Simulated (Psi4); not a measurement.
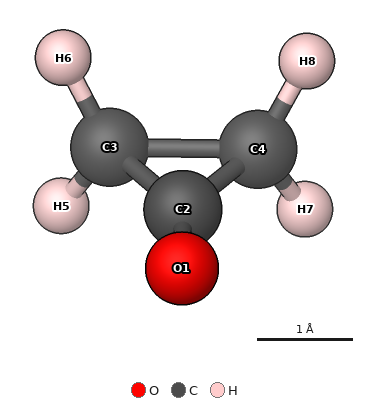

Figure 1. The input geometry (ball-and-stick view, seen at a tilt; atoms are numbered from 1 in the order of the input).

C3H4O (charge +1): single-point calculation (part 1 of 2)

C3H4O, charge +1, multiplicity 2, computed with TPSS/6-311+G**, UKS (Psi4 1.11).

The geometry is that of the parent species in another charge or spin state. The geometry comes from this level: PBE0-D4/def2-TZVP.

The input (job.py):
```python
import psi4

psi4.set_memory(1600000000)
psi4.set_num_threads(1)
psi4.set_output_file('run.log', False)

with open('c3h4o.xyz') as f:
    atoms = ''.join(f.readlines()[2:])
m = psi4.geometry('1 2\n' + atoms + 'symmetry c1\nno_reorient\nno_com')

psi4.set_options({
    'basis': '6-311+G**',
    'reference': 'uks',
    'puream': True,
    'e_convergence': 1e-09,
    'd_convergence': 1e-08,
    'scf_type': 'pk',
    'dft_radial_points': 99,
    'dft_spherical_points': 590,
    'maxiter': 100,
})

energy_value, wavefunction = psi4.energy('TPSS', return_wfn=True)
psi4.oeprop(wavefunction, 'DIPOLE', 'WIBERG_LOWDIN_INDICES', 'MULLIKEN_CHARGES', title='TPSS')
print('E =', round(energy_value, 9))
```

File c3h4o.xyz:
```
8
C3H4O
O     -1.866360     0.508710     0.864370
C     -0.817550     0.222830     0.378650
C      0.531030     0.648400     0.010540
C      0.011210    -0.796200    -0.261680
H      0.656030     1.307070    -0.842670
H      1.269970     0.777560     0.794590
H     -0.199200    -1.069440    -1.290510
H      0.414850    -1.598930     0.346710
```

Machine: 1 thread of AMD EPYC (Zen 3), 32 GiB of memory available, shared host.

Launched with:
```bash
python job.py
```

What the program printed:
```
h
    h
    h

    -----------------------------------------------------------------------

    Memory:     1.5 GiB
    Threads:    1
                ecpint, einsums, f̶o̶r̶t̶e̶, gauxc, gcp, g̶d̶m̶a̶, geometric, g̶p̶u̶_̶d̶f̶c̶c̶,
                i̶n̶t̶e̶g̶r̶a̶t̶o̶r̶x̶x̶, i̶p̶i̶, libefp, m̶d̶i̶, m̶p̶2̶d̶, m̶r̶c̶c̶, ooo,
                o̶p̶e̶n̶f̶e̶r̶m̶i̶o̶n̶p̶s̶i̶4̶, pcmsolver, p̶s̶i̶4̶f̶o̶c̶k̶c̶i̶, p̶s̶i̶x̶a̶s̶,
                p̶y̶e̶i̶n̶s̶u̶m̶s̶, r̶e̶s̶p̶, s̶i̶m̶i̶n̶t̶, s̶n̶s̶m̶p̶2̶,
                v̶2̶r̶d̶m̶_̶c̶a̶s̶s̶c̶f̶

   => Loading Basis Set <=

    Name: 6-311+G**
    Role: ORBITAL
    Keyword: BASIS

         ---------------------------------------------------------
                                   SCF
                              UKS Reference
                        1 Threads,   1525 MiB Core
         ---------------------------------------------------------

  ==> Geometry <==

    Molecular point group: c1
    Full point group: C1

    Geometry (in Angstrom), charge = 1, multiplicity = 2:

       Center              X                  Y                   Z               Mass
    ------------   -----------------  -----------------  -----------------  -----------------
         O           -1.866360000000     0.508710000000     0.864370000000    15.994914619570
         C           -0.817550000000     0.222830000000     0.378650000000    12.000000000000
         C            0.531030000000     0.648400000000     0.010540000000    12.000000000000
         C            0.011210000000    -0.796200000000    -0.261680000000    12.000000000000
         H            0.656030000000     1.307070000000    -0.842670000000     1.007825032230
         H            1.269970000000     0.777560000000     0.794590000000     1.007825032230
         H           -0.199200000000    -1.069440000000    -1.290510000000     1.007825032230
         H            0.414850000000    -1.598930000000     0.346710000000     1.007825032230

  Running in c1 symmetry.

  Rotational constants: A =      0.68576  B =      0.18884  C =      0.15737 [cm^-1]
  Rotational constants: A =  20558.66299  B =   5661.31977  C =   4717.74583 [MHz]
  Nuclear repulsion =  109.322715328059800

  Charge       = 1
  Multiplicity = 2
  Electrons    = 29
  Nalpha       = 15
  Nbeta        = 14

  ==> Algorithm <==

  SCF Algorithm Type is PK.
  DIIS enabled.
  MOM disabled.
  Fractional occupation disabled.
  Guess Type is SAD.
  Energy threshold   = 1.00e-09
  Density threshold  = 1.00e-08
  Integral threshold = 1.00e-12

  ==> Primary Basis <==

  Basis Set: 6-311+G**
    Blend: 6-311+G**
    Number of shells: 56
    Number of basis functions: 112
    Number of Cartesian functions: 116
    Spherical Harmonics?: true
    Max angular momentum: 2

  ==> DFT Potential <==

   => LibXC <=

    Version 7.1.2

   => Composite Functional: TPSS <=

    TPSS Meta-GGA XC Functional

    Deriv               =              1
    GGA                 =           TRUE
    Meta                =           TRUE

    Exchange Hybrid     =          FALSE
    MP2 Hybrid          =          FALSE

   => Exchange Functionals <=

    1.0000   XC_MGGA_X_TPSS

   => Correlation Functionals <=

    1.0000   XC_MGGA_C_TPSS

   => LibXC Density Thresholds  <==

    XC_MGGA_C_TPSS:  1.00E-15
    XC_MGGA_X_TPSS:  1.00E-15

   => Molecular Quadrature <=

    Radial Scheme          =       TREUTLER
    Pruning Scheme         =           NONE
    Nuclear Scheme         =       TREUTLER

    Blocking Scheme        =         OCTREE
    BS radius alpha        =              1
    Pruning alpha          =              1
    Radial Points          =             99
    Spherical Points       =            590
    Total Points           =         446539
    Total Blocks           =           3211
    Max Points             =            256
    Max Functions          =            112
    Weights Tolerance      =       1.00E-15

  ==> Integral Setup <==

  Using in-core PK algorithm.
   Calculation information:
      Number of atoms:                   8
      Number of AO shells:              56
      Number of primitives:            100
      Number of atomic orbitals:       116
      Number of basis functions:       112

      Integral cutoff                 1.00e-12
      Number of threads:                 1

  Performing in-core PK
  Using 40049912 doubles for integral storage.
  We computed 1223095 shell quartets total.
  Whereas there are 1274406 unique shell quartets.

  ==> DiskJK: Disk-Based J/K Matrices <==

    J tasked:                  Yes
    K tasked:                   No
    wK tasked:                  No
    Memory [MiB]:             1029
    Schwarz Cutoff:          1E-12

  Cached 3.6% of DFT collocation blocks in 0.106 [GiB].

  Minimum eigenvalue in the overlap matrix is 8.2365944904E-05.
  Reciprocal condition number of the overlap matrix is 8.9396032500E-06.
    Using symmetric orthogonalization.

  ==> Pre-Iterations <==

  SCF Guess: Superposition of Atomic Densities via on-the-fly atomic UHF (no occupation information).

   -------------------------
    Irrep   Nso     Nmo
   -------------------------
     A        112     112
   -------------------------
    Total     112     112
   -------------------------

  ==> Iterations <==

                        Total Energy        Delta E     RMS |[F,P]|

   @UKS iter SAD:  -191.52966215584576   -1.91530e+02   0.00000e+00
   @UKS iter   1:  -191.33852018114064    1.91142e-01   6.93935e-03 DIIS/ADIIS
   @UKS iter   2:  -190.48941797647461    8.49102e-01   1.25908e-02 DIIS/ADIIS
   @UKS iter   3:  -191.48113202027210   -9.91714e-01   5.29687e-03 DIIS/ADIIS
   @UKS iter   4:  -191.61375530146000   -1.32623e-01   1.90971e-03 DIIS/ADIIS
   @UKS iter   5:  -191.62729479487098   -1.35395e-02   8.93961e-04 DIIS/ADIIS
   @UKS iter   6:  -191.63164729264182   -4.35250e-03   1.31978e-04 DIIS/ADIIS
   @UKS iter   7:  -191.63176773007169   -1.20437e-04   1.92350e-05 DIIS
   @UKS iter   8:  -191.63177043619322   -2.70612e-06   3.78694e-06 DIIS
   @UKS iter   9:  -191.63177060756522   -1.71372e-07   1.44343e-06 DIIS
   @UKS iter  10:  -191.63177064535728   -3.77921e-08   4.25878e-07 DIIS
   @UKS iter  11:  -191.63177064892747   -3.57019e-09   1.38369e-07 DIIS
   @UKS iter  12:  -191.63177064912347   -1.95996e-10   6.18950e-08 DIIS
   @UKS iter  13:  -191.63177064914169   -1.82183e-11   3.16889e-08 DIIS
   @UKS iter  14:  -191.63177064914794   -6.25278e-12   4.00769e-09 DIIS
  Energy and wave function converged.

  ==> Post-Iterations <==

   Electrons on quadrature grid:
      Nalpha   =   15.0000000022 ; deviation = 2.200e-09
      Nbeta    =   14.0000000036 ; deviation = 3.645e-09
      Ntotal   =   29.0000000058 ; deviation = 5.845e-09

   @Spin Contamination Metric:   3.933799024E-03
   @S^2 Expected:                7.500000000E-01
   @S^2 Observed:                7.539337990E-01
   @S   Expected:                5.000000000E-01
   @S   Observed:                5.000000000E-01

    Orbital Energies [Eh]
    ---------------------

    Alpha Occupied:

       1A    -19.257034     2A    -10.392943     3A    -10.288645
       4A    -10.288556     5A     -1.332660     6A     -1.105774
       7A     -0.854017     8A     -0.783950     9A     -0.732731
      10A     -0.732641    11A     -0.701645    12A     -0.643351
      13A     -0.607325    14A     -0.568368    15A     -0.530898

    Alpha Virtual:

      16A     -0.355824    17A     -0.187600    18A     -0.174695
      19A     -0.137613    20A     -0.131354    21A     -0.121319
      22A     -0.115941    23A     -0.097208    24A     -0.080262
      25A     -0.068026    26A     -0.064967    27A     -0.037401
      28A     -0.033410    29A     -0.011775    30A     -0.011732
      31A     -0.002580    32A      0.010468    33A      0.013094
      34A      0.025005    35A      0.087207    36A      0.093021
      37A      0.096175    38A      0.105223    39A      0.139596
      40A      0.171600    41A      0.205099    42A      0.215353
      43A      0.244267    44A      0.253048    45A      0.296566
      46A      0.311019    47A      0.356073    48A      0.386489
      49A      0.393718    50A      0.412986    51A      0.415275
      52A      0.433561    53A      0.442066    54A      0.528632
      55A      0.593231    56A      0.730258    57A      0.755568
      58A      0.882480    59A      0.888463    60A      0.908187
      61A      0.913077    62A      0.961711    63A      1.008355
      64A      1.069581    65A      1.149498    66A      1.193544
      67A      1.210432    68A      1.250274    69A      1.273971
      70A      1.351483    71A      1.420802    72A      1.423223
      73A      1.447456    74A      1.469333    75A      1.631961
      76A      1.639834    77A      1.661177    78A      1.699320
      79A      1.841751    80A      1.897793    81A      1.932283
      82A      1.964629    83A      2.167877    84A      2.169162
      85A      2.224048    86A      2.237551    87A      2.349478
      88A      2.369442    89A      2.442063    90A      2.447079
      91A      2.482271    92A      2.523106    93A      2.565652
      94A      2.645354    95A      2.662251    96A      2.679776
      97A      3.001912    98A      3.011214    99A      3.070056
     100A      3.308014   101A      3.390924   102A      3.397755
     103A      3.580114   104A      3.590617   105A      4.191411
     106A      4.673246   107A      4.811530   108A      5.281340
     109A     23.582020   110A     23.604783   111A     23.758373
     112A     49.642523

    Beta Occupied:

       1A    -19.240990     2A    -10.392422     3A    -10.284978
       4A    -10.284888     5A     -1.308155     6A     -1.091139
       7A     -0.840602     8A     -0.771869     9A     -0.728997
      10A     -0.719473    11A     -0.658354    12A     -0.633640
      13A     -0.604625    14A     -0.559850

    Beta Virtual:
```

Timing: the Psi4 run behind this (8 atoms in its input) needed 2.1 min of wall time on one thread of AMD EPYC 7R43 (Zen 3). The machine was shared, so the time is rough.
